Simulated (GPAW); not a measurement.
# Geometry or basis: what sets the conductance of a Ru chain with two Si atoms in line

How well does a Ru chain with two Si atoms in line conduct once its atoms have relaxed, and how much do cheaper levels lose?

Main program and level: GPAW 26.7.0; GPAW LCAO, PAW setups; relaxation of the junction within the symmetry of its start, lead ends held, in the first sound run; inputs show where later runs differ.

## 1. Starting point

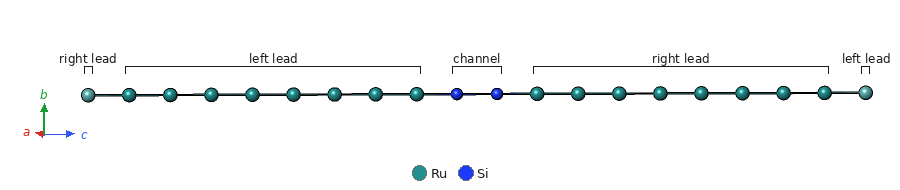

The cell as given, from the side, with the c axis across the page (ruthenium teal, silicon blue). Some periodic images of atoms are drawn too.

The cell holds 18 atoms: 16 Ru and 2 Si. Its edges and angles: a = 9.000 Å, b = 9.000 Å, c = 40.346 Å, α = 90.0°, β = 90.0°, γ = 90.0°. Regions: left lead, 8 atoms (8 Ru); channel, 2 atoms (2 Si); right lead, 8 atoms (8 Ru). Vacuum lies along a and b. The structure is stacked along c, and the current runs across the ab planes.

## 2. Relaxing the atoms

Transmission follows bond lengths closely, so the atoms between the held lead ends are relaxed first, within whatever symmetry the start has.

Contents of run.py:

```python
import json
from ase import Atoms
from ase.constraints import FixAtoms
from ase.optimize import BFGS
from gpaw import GPAW, FermiDirac

device = Atoms(
    ['Ru', 'Ru', 'Ru', 'Ru', 'Ru', 'Ru', 'Ru', 'Ru', 'Si', 'Si', 'Ru', 'Ru', 'Ru', 'Ru', 'Ru', 'Ru', 'Ru', 'Ru'],
    positions=[
        [4.50000, 4.50000, 1.12500],
        [4.50000, 4.50000, 3.37500],
        [4.50000, 4.50000, 5.62500],
        [4.50000, 4.50000, 7.87500],
        [4.50000, 4.50000, 10.12500],
        [4.50000, 4.50000, 12.37500],
        [4.50000, 4.50000, 14.62500],
        [4.50000, 4.50000, 16.87500],
        [4.50000, 4.50000, 19.07300],
        [4.50000, 4.50000, 21.27300],
        [4.50000, 4.50000, 23.47100],
        [4.50000, 4.50000, 25.72100],
        [4.50000, 4.50000, 27.97100],
        [4.50000, 4.50000, 30.22100],
        [4.50000, 4.50000, 32.47100],
        [4.50000, 4.50000, 34.72100],
        [4.50000, 4.50000, 36.97100],
        [4.50000, 4.50000, 39.22100]],
    cell=[[9.0, 0.0, 0.0], [0.0, 9.0, 0.0], [0.0, 0.0, 40.346]],
    pbc=True)

device.set_constraint(FixAtoms([0, 1, 2, 3, 4, 5, 6, 11, 12, 13, 14, 15, 16, 17]))
device.calc = GPAW(mode='lcao', basis='dzp', xc='PBE', h=0.18,
                   kpts={'size': (1, 1, 2), 'gamma': True},
                   symmetry={'tolerance': 1e-3, 'extra_ids': [1, 1, 1, 1, 1, 1, 1, 0, 0, 0, 0, 1, 1, 1, 1, 1, 1, 1]},
                   occupations=FermiDirac(0.1), maxiter=250,
                   mixer=dict(beta=0.1, nmaxold=8, weight=100.0),
                   convergence=dict(density=0.0001), txt='relax.txt')
path = []
opt = BFGS(device, maxstep=0.15)
opt.attach(lambda: path.append((device.get_potential_energy(), device.positions.tolist(), device.get_forces().tolist())))
relaxed = bool(opt.run(fmax=0.05, steps=50))
json.dump(dict(relaxed=relaxed, path=path, positions=device.positions.tolist(), moments=device.get_magnetic_moments().tolist(),
               forces=device.get_forces(apply_constraint=False).tolist()), open('result.json', 'w'))
```

Launch:

```bash
$ OMP_NUM_THREADS=1 OPENBLAS_NUM_THREADS=1 python run.py
```

Log:

```text
Step          Energy          fmax
BFGS:    0      -81.018504        1.620282
BFGS:    1      -81.085722        1.098751
BFGS:    2      -81.140767        0.244099
BFGS:    3      -81.142343        0.154888
BFGS:    4      -81.143098        0.041610
```

Wall time 14 min (1 thread of Arm Neoverse V2, shared host); peak memory 2.1 GiB.

Step by step:

```csv
step,energy less that of the first step (eV),largest force (eV/Å)
1,0.0000,1.6203
2,-0.0714,1.0988
3,-0.1355,0.2441
4,-0.1376,0.1549
5,-0.1390,0.0416
```

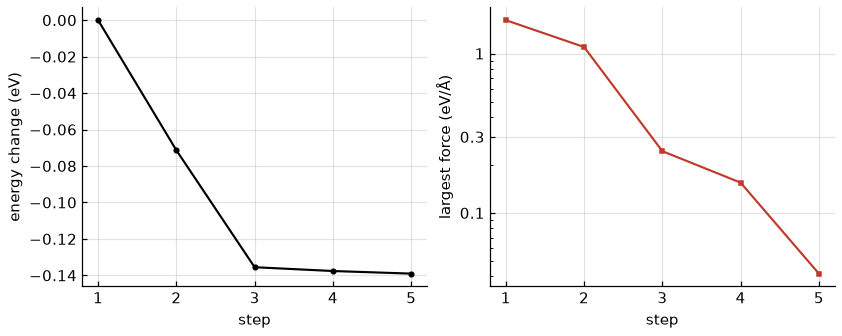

Energy and largest force along the relaxation.

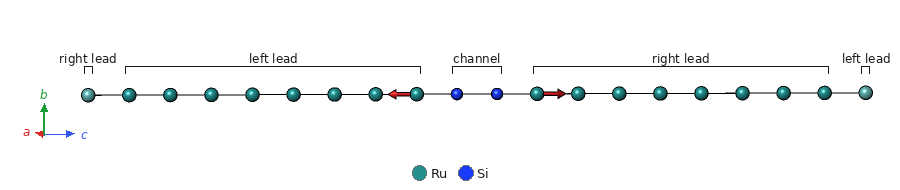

Displacements in the relaxation, exaggerated; the longest in the cell stands for 0.08 Å. Some periodic images of atoms are drawn too.

The atoms that moved most (Å):

```csv
atom,dx,dy,dz,length
Ru8,0.000,0.000,-0.076,0.076
Ru11,0.000,0.000,0.076,0.076
```

The relaxation lowered the energy of the cell by 0.139 eV (energies extrapolated to zero smearing; the optimiser's log prints free energies). The largest force left on a free atom is 0.042 eV/Å.

## 3. Double-zeta polarised basis

The script solves lead and junction separately, takes H and S in the orbital basis, and joins semi-infinite leads through their self-energies; the dzp basis is the working standard.

This step: GPAW LCAO, PAW setups; Landauer transmission from Green's functions with principal layers (ASE), zero bias (GPAW 26.7.0).

Contents of run.py:

```python
import json
import numpy as np
from ase import Atoms
from ase.transport.calculators import TransportCalculator
from gpaw import GPAW, FermiDirac
from gpaw.lcao.tools import get_lcao_hamiltonian
from scipy.linalg import eigh

# The junction with lead layers at both ends, along the third cell vector
device = Atoms(
    ['Ru', 'Ru', 'Ru', 'Ru', 'Ru', 'Ru', 'Ru', 'Ru', 'Si', 'Si', 'Ru', 'Ru', 'Ru', 'Ru', 'Ru', 'Ru', 'Ru', 'Ru'],
    positions=[
        [4.50000, 4.50000, 1.12500],
        [4.50000, 4.50000, 3.37500],
        [4.50000, 4.50000, 5.62500],
        [4.50000, 4.50000, 7.87500],
        [4.50000, 4.50000, 10.12500],
        [4.50000, 4.50000, 12.37500],
        [4.50000, 4.50000, 14.62500],
        [4.50000, 4.50000, 16.79875],
        [4.50000, 4.50000, 19.07766],
        [4.50000, 4.50000, 21.26834],
        [4.50000, 4.50000, 23.54725],
        [4.50000, 4.50000, 25.72100],
        [4.50000, 4.50000, 27.97100],
        [4.50000, 4.50000, 30.22100],
        [4.50000, 4.50000, 32.47100],
        [4.50000, 4.50000, 34.72100],
        [4.50000, 4.50000, 36.97100],
        [4.50000, 4.50000, 39.22100]],
    cell=[[9.0, 0.0, 0.0], [0.0, 9.0, 0.0], [0.0, 0.0, 40.346]],
    pbc=True)

# One principal layer of the lead: the first 5 atoms of the device
lead = Atoms(
    ['Ru', 'Ru', 'Ru', 'Ru', 'Ru'],
    positions=[
        [4.50000, 4.50000, 1.12500],
        [4.50000, 4.50000, 3.37500],
        [4.50000, 4.50000, 5.62500],
        [4.50000, 4.50000, 7.87500],
        [4.50000, 4.50000, 10.12500]],
    cell=[[9.0, 0.0, 0.0], [0.0, 9.0, 0.0], [0.0, 0.0, 11.25]],
    pbc=True)

settings = dict(mode='lcao', basis='dzp', xc='PBE', h=0.2,
                occupations=FermiDirac(0.1), maxiter=250,
                mixer=dict(beta=0.1, nmaxold=8, weight=100.0),
                convergence=dict(density=0.0001))
energies = np.arange(-2, 2 + 1e-9, 0.025)
eta = 0.0001
n1, n2 = 1, 1
# k and -k transmit alike, so half of the mesh across the current serves
mesh = [(i, j) for i in range(n1) for j in range(n2) if (i, j) <= (-i % n1, -j % n2)]
weights = np.array([1 if (i, j) == (-i % n1, -j % n2) else 2 for i, j in mesh]) / (n1 * n2)

# [... helper functions left out ...]
fermi_lead = ground_state(lead, (1, 1, 10), 'lead.txt')
fermi_device = ground_state(device, (1, 1, 2), 'device.txt')
# [... loop over the mesh left out, but for ...]
        # Shift the lead onto the potential of the device's first layer
        shift = ((H[:, 0, 0] - H0[:, 0, 0]) / S0[0, 0]).real.mean()
# [...]
kT = 8.617333e-5 * 300
bias = [0.1, 0.2, 0.5, 1.0, 1.5, 2.0]
# [... integrals and printing left out ...]
```

Log:

```text
basis functions: device 490, principal layer 145
Fermi level: lead -3.4328 eV, device -3.4770 eV; lead shifted by 0.0053 eV
largest coupling past the next layer 2.00e-05 eV, largest misfit of the first layer 0.038 eV
  E-E_F (eV)   T (one spin)  [channel counts left out]
    -2.000    1.0125e+00
    -1.975    1.0152e+00
    -1.950    1.0178e+00
    -1.925    1.0202e+00
    -1.900    1.0225e+00
    -1.875    1.0246e+00
    -1.850    1.0265e+00
    -1.825    1.0282e+00
    -1.800    1.0296e+00
    -1.775    1.0308e+00
    -1.750    1.0315e+00
    -1.725    1.0319e+00
    -1.700    1.0317e+00
    -1.675    1.0311e+00
    -1.650    1.0298e+00
    -1.625    1.0277e+00
[...]
1.825    1.6363e+00
     1.850    1.6007e+00
     1.875    1.5606e+00
     1.900    1.5152e+00
     1.925    1.4633e+00
     1.950    1.4037e+00
     1.975    1.3348e+00
     2.000    1.2544e+00
conductance at 300 K: 2.504 G0 a cell; thermopower 0.995 uV/K
current from the zero-bias T(E) at 0.1 V: 19.397 uA
current from the zero-bias T(E) at 0.2 V: 38.77 uA
current from the zero-bias T(E) at 0.5 V: 96.477 uA
current from the zero-bias T(E) at 1.0 V: 189.26 uA
current from the zero-bias T(E) at 1.5 V: 272.64 uA
current from the zero-bias T(E) at 2.0 V: 341.58 uA
```

The job ended after 4.8 min (1 thread; peak memory 1.5 GiB).

This step gave:

```
conductance                                    : 2.504 G₀
largest coupling past the next principal layer : 2.00e-5 eV
largest misfit of the first principal layer    : 0.03783 eV
shift that aligns the lead                     : 0.005306 eV
basis functions of the junction                : 490
basis functions of a principal layer           : 145
transmission at the Fermi level (one spin)     : 2.505
```

One spin. The transmission, zone mean by energy, zero at the Fermi level:

```csv
energy (eV),"transmission, zone mean"
-2.0000,1.01
-1.7500,1.03
-1.5000,1.00
-1.2500,0.585
-1.0000,1.10
-0.7500,1.78
-0.5000,2.34
-0.2500,2.54
-0.1750,2.54
0.0000,2.51
0.2500,2.39
0.5000,2.27
0.7500,2.17
1.0000,2.09
1.2500,2.02
1.5000,1.92
1.7500,1.72
2.0000,1.25
```

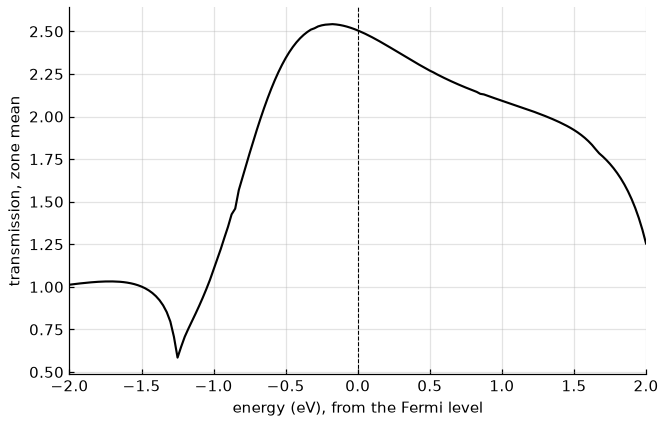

Transmission, zone mean, plotted against energy.

Not self-consistent under bias; the bias window is split evenly. Table of current through one cell, from the zero-bias transmission by bias:

```csv
bias (V),"current through one cell, from the zero-bias transmission (μA)"
0.100,19.4
0.200,38.8
0.500,96.5
1.000,189
1.500,273
2.000,342
```

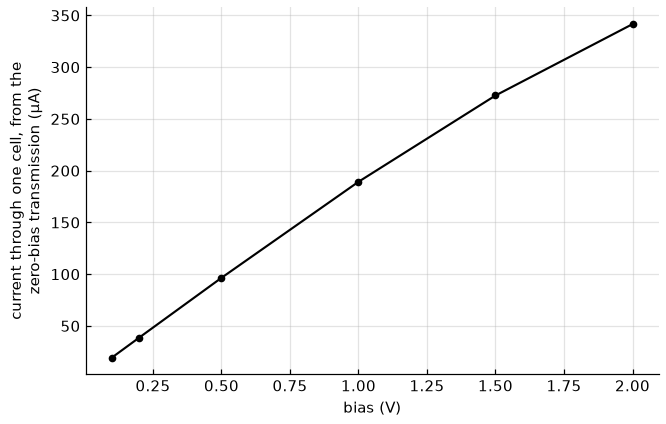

Current through one cell, from the zero-bias transmission, plotted against bias.

The transmission of the three most open eigenchannels by energy, zero at the Fermi level:

```csv
energy (eV),channel 1,channel 2,channel 3
-2.0000,0.995,0.00873,0.00873
-1.7500,0.993,0.0193,0.0193
-1.5000,0.907,0.0472,0.0472
-1.2500,0.336,0.124,0.124
-1.0000,0.464,0.318,0.318
-0.7500,0.645,0.645,0.495
-0.5000,0.911,0.911,0.521
-0.2500,0.997,0.997,0.541
0.0000,0.980,0.980,0.545
0.2500,0.940,0.940,0.512
0.5000,0.907,0.907,0.456
0.7500,0.882,0.882,0.406
1.0000,0.861,0.861,0.371
1.2500,0.838,0.838,0.343
1.5000,0.801,0.801,0.319
1.7500,0.719,0.719,0.284
2.0000,0.478,0.478,0.298
```

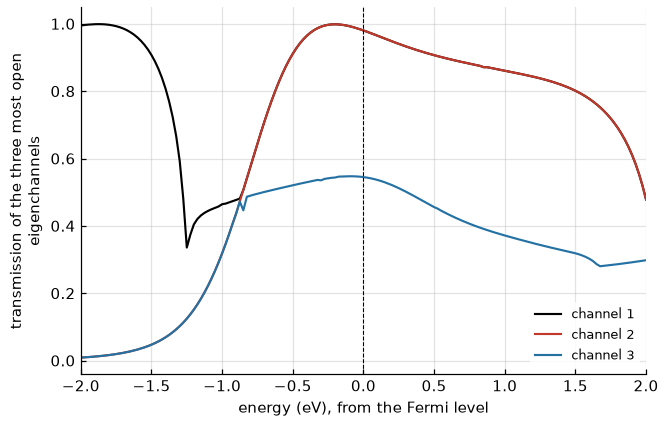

Transmission of the three most open eigenchannels against energy.

Couplings past the next layer reach 2.0e-5 eV, small enough to drop; the matrix elements of the cell's first layer differ from the bulk lead's by up to 0.038 eV. That layer keeps its own values in the calculation, and only beyond it is the lead taken as perfect. The Fermi levels of lead and junction count from different zeros of potential, one for each periodic cell; with both set to zero, the small remaining shift is what aligns them. By hand: G = 2.504 × 77.48 μS = 194 μS, a resistance of 5.15 kΩ; at 0.1 V a linear junction would pass 19.4 μA, and the integral over the bias window gives 19.4 μA.

## 4. Single-zeta polarised basis

One radial function a shell plus polarisation makes the matrices smaller; the question is what that costs.

Edit run.py of step 3 so:

```diff
@@ -45,3 +45,3 @@
 
-settings = dict(mode='lcao', basis='dzp', xc='PBE', h=0.2,
+settings = dict(mode='lcao', basis='szp(dzp)', xc='PBE', h=0.2,
                 occupations=FermiDirac(0.1), maxiter=250,
```

Log:

```text
basis functions: device 274, principal layer 80
Fermi level: lead -3.4678 eV, device -3.5502 eV; lead shifted by 0.0082 eV
largest coupling past the next layer 2.01e-05 eV, largest misfit of the first layer 0.041 eV
  E-E_F (eV)   T (one spin)  [channel counts left out]
    -2.000    1.0060e+00
    -1.975    1.0089e+00
    -1.950    1.0118e+00
    -1.925    1.0145e+00
    -1.900    1.0171e+00
    -1.875    1.0196e+00
    -1.850    1.0219e+00
    -1.825    1.0240e+00
    -1.800    1.0259e+00
    -1.775    1.0276e+00
    -1.750    1.0290e+00
    -1.725    1.0302e+00
    -1.700    1.0310e+00
    -1.675    1.0314e+00
    -1.650    1.0314e+00
    -1.625    1.0310e+00
[...]
1.825    1.3675e+00
     1.850    1.3100e+00
     1.875    1.2457e+00
     1.900    1.1736e+00
     1.925    1.0924e+00
     1.950    1.0007e+00
     1.975    8.9652e-01
     2.000    7.7747e-01
conductance at 300 K: 2.5199 G0 a cell; thermopower 0.8122 uV/K
current from the zero-bias T(E) at 0.1 V: 19.519 uA
current from the zero-bias T(E) at 0.2 V: 39.005 uA
current from the zero-bias T(E) at 0.5 V: 96.936 uA
current from the zero-bias T(E) at 1.0 V: 189.43 uA
current from the zero-bias T(E) at 1.5 V: 271.48 uA
current from the zero-bias T(E) at 2.0 V: 338.38 uA
```

It took 2.7 min on 1 thread; peak memory 1.5 GiB.

Numbers from this step:

```yaml
conductance: 2.520 G₀
largest_coupling_past_the_next_principal_layer: 2.01e-5 eV
largest_misfit_of_the_first_principal_layer: 0.04146 eV
shift_that_aligns_the_lead: 0.008178 eV
basis_functions_of_the_junction: 274
basis_functions_of_a_principal_layer: 80
transmission_at_the_fermi_level_one_spin: 2.522
```

One spin. Transmission, zone mean against energy, zero at the Fermi level:

```csv
energy (eV),"transmission, zone mean"
-2.0000,1.01
-1.7500,1.03
-1.5000,1.02
-1.2500,0.914
-1.0000,0.996
-0.7500,1.69
-0.5000,2.29
-0.2500,2.53
-0.1500,2.54
0.0000,2.52
0.2500,2.41
0.5000,2.28
0.7500,2.17
1.0000,2.07
1.2500,1.95
1.5000,1.81
1.7500,1.51
2.0000,0.777
```

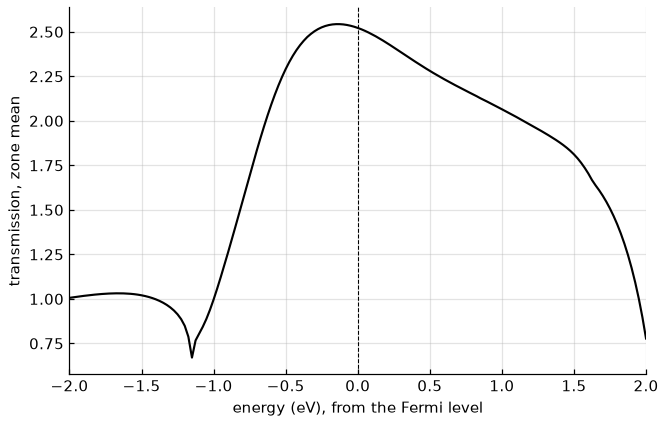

Transmission, zone mean, plotted against energy.

Not self-consistent under bias; the bias window is split evenly. Current through one cell, from the zero-bias transmission against bias:

```csv
bias (V),"current through one cell, from the zero-bias transmission (μA)"
0.100,19.5
0.200,39.0
0.500,96.9
1.000,189
1.500,271
2.000,338
```

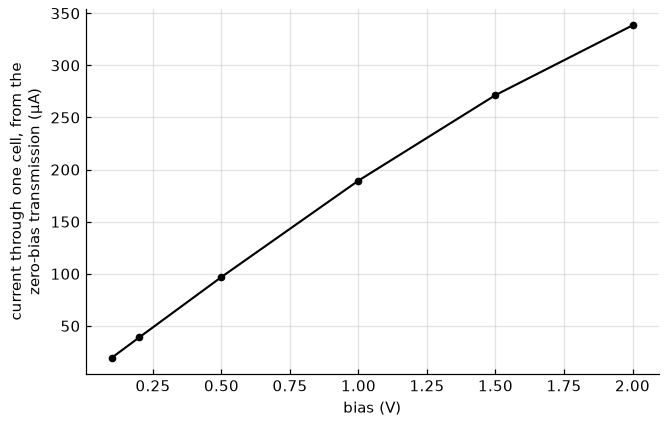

Current through one cell, from the zero-bias transmission against bias.

Transmission of the three most open eigenchannels against energy, zero at the Fermi level:

```csv
energy (eV),channel 1,channel 2,channel 3
-2.000,0.992,0.00713,0.00713
-1.500,0.939,0.0405,0.0405
-1.000,0.421,0.288,0.288
-0.500,0.892,0.892,0.507
0.000,0.985,0.985,0.551
0.500,0.911,0.911,0.458
1.000,0.848,0.848,0.369
1.500,0.754,0.754,0.304
2.000,0.272,0.252,0.252
```

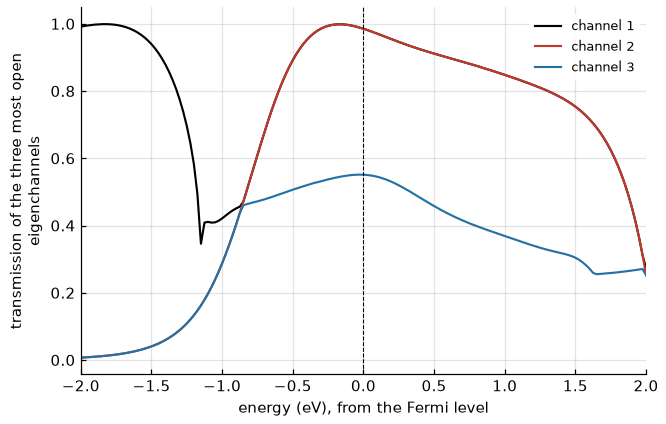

Transmission of the three most open eigenchannels against energy.

The conductance, 2.52 G₀, lies 0.6 % above that of the dzp run.

## 5. Minimal basis

The minimal basis is the cheapest rung: no second zeta and no polarisation.

Edit run.py of step 4 so:

```diff
@@ -45,3 +45,3 @@
 
-settings = dict(mode='lcao', basis='szp(dzp)', xc='PBE', h=0.2,
+settings = dict(mode='lcao', basis='sz(dzp)', xc='PBE', h=0.2,
                 occupations=FermiDirac(0.1), maxiter=250,
```

Log:

```text
basis functions: device 216, principal layer 65
Fermi level: lead -3.5085 eV, device -3.5893 eV; lead shifted by 0.0050 eV
largest coupling past the next layer 2.00e-05 eV, largest misfit of the first layer 0.032 eV
  E-E_F (eV)   T (one spin)  [channel counts left out]
    -2.000    1.0232e+00
    -1.975    1.0233e+00
    -1.950    1.0231e+00
[...]
1.975    9.5796e-01
     2.000    7.5879e-01
conductance at 300 K: 2.4679 G0 a cell; thermopower 0.5842 uV/K
current from the zero-bias T(E) at 0.1 V: 19.118 uA
current from the zero-bias T(E) at 0.2 V: 38.215 uA
current from the zero-bias T(E) at 0.5 V: 95.192 uA
current from the zero-bias T(E) at 1.0 V: 188.12 uA
current from the zero-bias T(E) at 1.5 V: 276.21 uA
current from the zero-bias T(E) at 2.0 V: 354.01 uA
```

It took 2.1 min on 1 thread; peak memory 1.4 GiB.

Numbers from this step:

- conductance: 2.468 G₀
- largest coupling past the next principal layer: 2.00e-5 eV
- largest misfit of the first principal layer: 0.03192 eV
- shift that aligns the lead: 0.005029 eV
- basis functions of the junction: 216
- basis functions of a principal layer: 65
- transmission at the Fermi level (one spin): 2.469

One spin. Table of transmission, zone mean by energy, zero at the Fermi level:

```csv
energy (eV),"transmission, zone mean"
-2.0000,1.02
-1.7500,1.02
-1.5000,0.996
-1.2500,0.980
-1.0000,1.44
-0.7500,2.10
-0.5000,2.40
-0.2500,2.48
-0.1750,2.49
0.0000,2.47
0.2500,2.39
0.5000,2.31
0.7500,2.25
1.0000,2.20
1.2500,2.14
1.5000,2.04
1.7500,1.78
2.0000,0.759
```

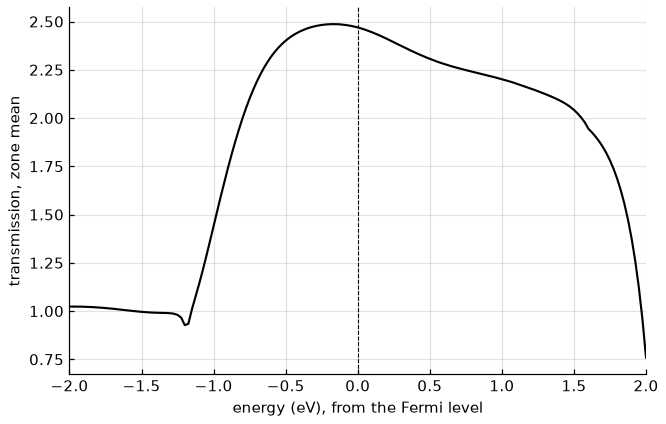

Transmission, zone mean against energy.

The conductance, 2.47 G₀, lies 1.4 % below that of the dzp run.

(Part 1 of 2 ends here.)

[Logs are printed without paths, hosts, clocks, repeated set-up lines and the standing remarks that a program may print on its own settings, such as how far it seeks lower states.]

[Hosts, paths, dates, database ids (printed as entryN), source tags and the programs' standing remarks are cut or masked in the printed files.]
